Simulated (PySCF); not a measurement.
**GeHF3: one change and its effect**

System: GeHF3.
Method of run 1: TDDFT B3LYP/def2-SVPD, vertical, gas phase, core orbitals frozen in the response (PySCF 2.14.0).

The geometry comes from this level: PBE0-D3(BJ)/def2-SVP. Text and figures count atoms from 1; the logs count them from 0 in places.

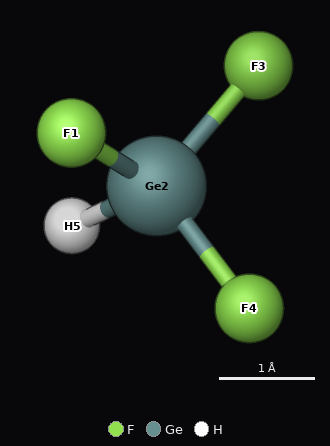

**Figure 1.** The structure (ball-and-stick view, seen at a tilt; atoms are numbered from 1 in the order of the input). Sticks mark near contacts. Bond lengths as drawn: F–Ge 1.71 Å and Ge–H 1.52 Å.

**The input, run 1**
```
{"job": {"kind": "uv", "xc": "B3LYP", "basis": "def2-SVPD", "ip": true}, "charge": 0, "multiplicity": 1}
F      1.617165     0.398774    -0.521286
Ge     0.046809    -0.011726     0.026225
F     -0.967598     1.308540    -0.376874
F     -0.472886    -1.330291    -0.934860
H      0.019072    -0.335411     1.508058
```

The first line tells a small driver script what to run in PySCF; the rest is the geometry in Å.

Command:
```bash
OMP_NUM_THREADS=1 python <driver script> task.json out
```

Hardware: 1 CPU thread, shared host.

**Output (run 1)**
```
coarse grid: 25792 points
cycle   1  E = -2376.6432758425  dE = -3.159e-01  |g| = 1.018e+00  |ddm| = 2.838e+00
cycle   2  E = -2376.2587599808  dE =  3.845e-01  |g| = 1.883e+00  |ddm| = 2.513e+00
cycle   3  E = -2376.8111768134  dE = -5.524e-01  |g| = 9.137e-02  |ddm| = 1.512e+00
cycle   4  E = -2376.8120592621  dE = -8.824e-04  |g| = 3.839e-02  |ddm| = 1.395e-01
cycle   5  E = -2376.8122272284  dE = -1.680e-04  |g| = 3.206e-03  |ddm| = 2.335e-02
cycle   6  E = -2376.8122291172  dE = -1.889e-06  |g| = 3.897e-04  |ddm| = 4.709e-03
final grid: 53224 points
cycle   7  E = -2376.8121545908  dE = -5.529e-08  |g| = 6.284e-04  |ddm| = 1.394e-03
cycle   8  E = -2376.8121544570  dE =  1.338e-07  |g| = 1.103e-03  |ddm| = 1.192e-03
cycle   9  E = -2376.8121546556  dE = -1.986e-07  |g| = 4.752e-05  |ddm| = 7.622e-04
cycle  10  E = -2376.8121546558  dE = -2.228e-10  |g| = 1.999e-05  |ddm| = 4.082e-05
converged SCF energy = -2376.8121546558

Static polarisability (au): isotropic 28.475, principal 28.206 28.224 28.995

Singlet excitations
state   eV       nm        f      main configurations
  1   9.1620    135.3   0.00000   H-1->L 0.98
  2   9.3083    133.2   0.22203   H->L 0.93
  3   9.4029    131.9   0.00435   H-2->L 0.51, H-3->L 0.30, H->L+1 0.10
  4   9.4062    131.8   0.00450   H-3->L 0.51, H-2->L 0.30, H->L+2 0.10
  5   9.7977    126.5   0.01336   H-4->L 0.58, H-5->L 0.28
  6   9.8010    126.5   0.01230   H-5->L 0.57, H-4->L 0.27
  7  10.0204    123.7   0.11621   H->L+1 0.68, H-2->L 0.12
  8  10.0234    123.7   0.11562   H->L+2 0.68, H-3->L 0.12
  9  10.3877    119.4   0.02202   H-1->L+1 0.76
 10  10.3906    119.3   0.02163   H-1->L+2 0.76

Triplet excitations (Tamm-Dancoff, eV): 7.9277 8.7478 8.8989 8.9028
Vertical ionisation energy (delta-SCF) = 14.0463 eV
Vertical electron affinity (delta-SCF) = -0.9375 eV
```

Run 2 used a changed input.

**The two runs side by side**

```tsv
quantity	run 1	run 2
outcome	converged	converged
total energy (hartree)	−2376.812155	−2376.747376
HOMO (eV)	−11.29	−13.48
LUMO (eV)	−1.20	1.03
dipole moment (D)	2.61	2.63
lowest excitation (eV)	9.16	9.76
SCF iterations	10	11
strongest computed line (eV)	9.31	9.84
basis functions	115	115
wall time (shared host)	44 s	40 s
```

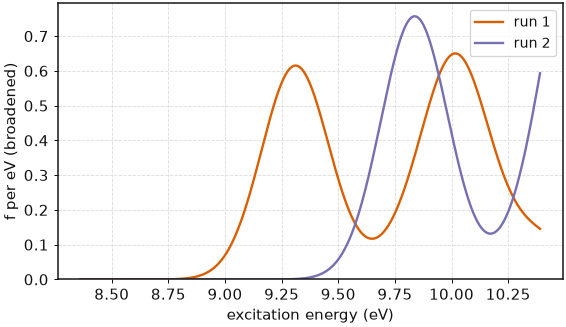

**Figure 2.** Absorption of the two runs from their computed states, each broadened by a Gaussian of 0.35 eV full width; the range ends where the shorter list of states ends.

Which change of the input explains these differences?

The change (lines with − go, lines with + come):
```diff
-"xc": "B3LYP"
+"xc": "wB97X-D"
```

The total energies belong to different methods, so their difference says nothing on which is more stable or more accurate. The HOMO goes from −11.29 to −13.48 eV. The LUMO goes from −1.20 to 1.03 eV. The lowest excitation goes from 9.16 to 9.76 eV. The strongest computed line goes from 9.31 to 9.84 eV (the strongest in each run, whichever transition that is). The functional changes from B3LYP to wB97X-D. The SCF takes 11 iterations against 10.

**Output (run 2)**
```
coarse grid: 25792 points
cycle   1  E = -2376.5840414355  dE = -4.475e-01  |g| = 9.714e-01  |ddm| = 2.717e+00
cycle   2  E = -2376.5106694203  dE =  7.337e-02  |g| = 1.276e+00  |ddm| = 2.051e+00
cycle   3  E = -2376.7473837809  dE = -2.367e-01  |g| = 4.003e-02  |ddm| = 9.285e-01
cycle   4  E = -2376.7476715293  dE = -2.877e-04  |g| = 1.620e-02  |ddm| = 7.922e-02
cycle   5  E = -2376.7477119197  dE = -4.039e-05  |g| = 5.876e-03  |ddm| = 2.973e-02
cycle   6  E = -2376.7477173608  dE = -5.441e-06  |g| = 7.564e-04  |ddm| = 9.354e-03
final grid: 53224 points
cycle   7  E = -2376.7473758734  dE = -6.772e-07  |g| = 1.516e-03  |ddm| = 3.481e-03
cycle   8  E = -2376.7473757827  dE =  9.067e-08  |g| = 1.767e-03  |ddm| = 2.184e-03
cycle   9  E = -2376.7473761734  dE = -3.907e-07  |g| = 7.304e-05  |ddm| = 1.197e-03
cycle  10  E = -2376.7473761747  dE = -1.350e-09  |g| = 4.201e-05  |ddm| = 1.202e-04
cycle  11  E = -2376.7473761751  dE = -4.011e-10  |g| = 6.596e-06  |ddm| = 6.642e-05
converged SCF energy = -2376.7473761751

Static polarisability (au): isotropic 27.818, principal 27.612 27.624 28.219

Singlet excitations
state   eV       nm        f      main configurations
  1   9.7580    127.1   0.00000   H-1->L 0.92
  2   9.8371    126.0   0.28147   H->L 0.91
  3   9.9189    125.0   0.00026   H-2->L 0.44, H->L+1 0.21, H-3->L 0.19
  4   9.9230    124.9   0.00052   H-3->L 0.44, H->L+2 0.22, H-2->L 0.19
  5  10.3699    119.6   0.02040   H-5->L 0.38, H-4->L 0.36
  6  10.3746    119.5   0.01709   H-4->L 0.38, H-5->L 0.36
  7  10.5588    117.4   0.17765   H->L+1 0.62, H-2->L 0.23
  8  10.5627    117.4   0.17587   H->L+2 0.63, H-3->L 0.23
  9  11.1182    111.5   0.00054   H-2->L+1 0.34, H-3->L+2 0.32, H-6->L 0.15
 10  11.1296    111.4   0.00500   H-1->L+1 0.69

Triplet excitations (Tamm-Dancoff, eV): 8.4462 9.3064 9.4184 9.4224
Vertical ionisation energy (delta-SCF) = 14.2968 eV
```

For both runs: Spin–orbit coupling is left out, which matters for the heavy atoms.

Hardware for the timed runs behind this: one thread of Arm Neoverse V1. The machines were shared with other jobs.
